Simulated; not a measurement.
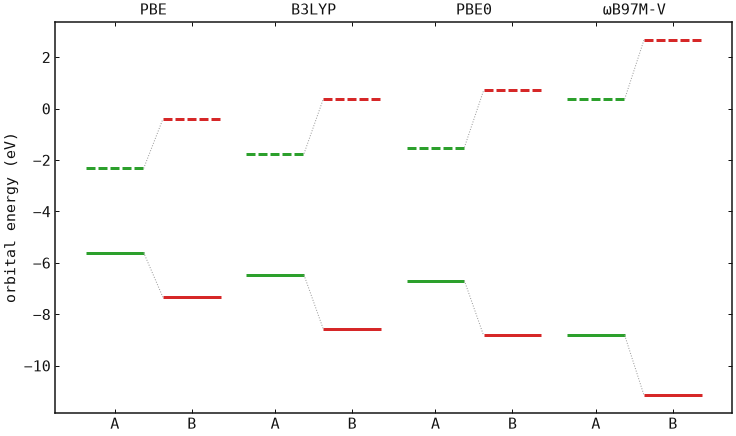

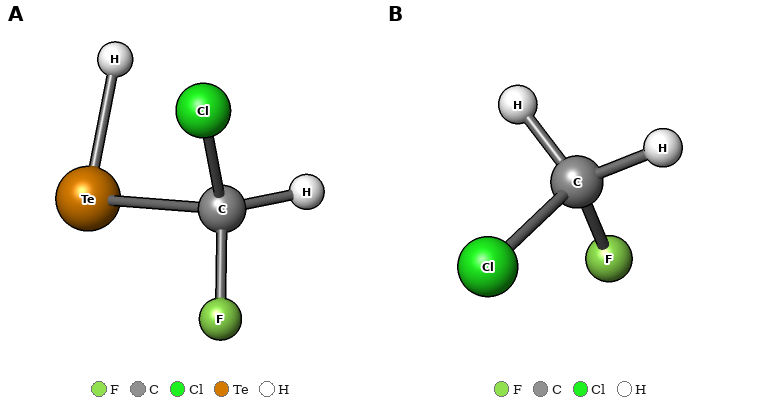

One change: A, CH₂ClFTe (SMILES F[C@H](Cl)[TeH]), becomes B, CH₂ClF (SMILES FCCl). TeH on C is replaced by H. HOMO (solid) and LUMO (dashed) computed in def2-TZVPP at PBE0-D4/def2-TZVP geometries, both minima by their frequencies, gas phase. Empty levels above zero depend strongly on the basis.

What does the change do to HOMO and LUMO?

PBE: the HOMO falls by 1.74 eV, the LUMO rises by 1.92 eV, and the separation goes from 3.27 to 6.93 eV. B3LYP: the HOMO falls by 2.10 eV, the LUMO rises by 2.12 eV, and the separation goes from 4.72 to 8.94 eV. PBE0: the HOMO falls by 2.14 eV, the LUMO rises by 2.22 eV, and the separation goes from 5.18 to 9.53 eV. ωB97M-V: the HOMO falls by 2.33 eV, the LUMO rises by 2.29 eV, and the separation goes from 9.19 to 13.82 eV.

Do the functionals agree on the effect?

They agree on the direction for both levels; the HOMO shift lies between −2.33 and −1.74 eV and the LUMO shift between 1.92 and 2.29 eV, while the separations themselves differ by up to 6.9 eV between functionals.

Caveats: core potentials past krypton; spin-orbit coupling is left out, and with Te it can shift these values.
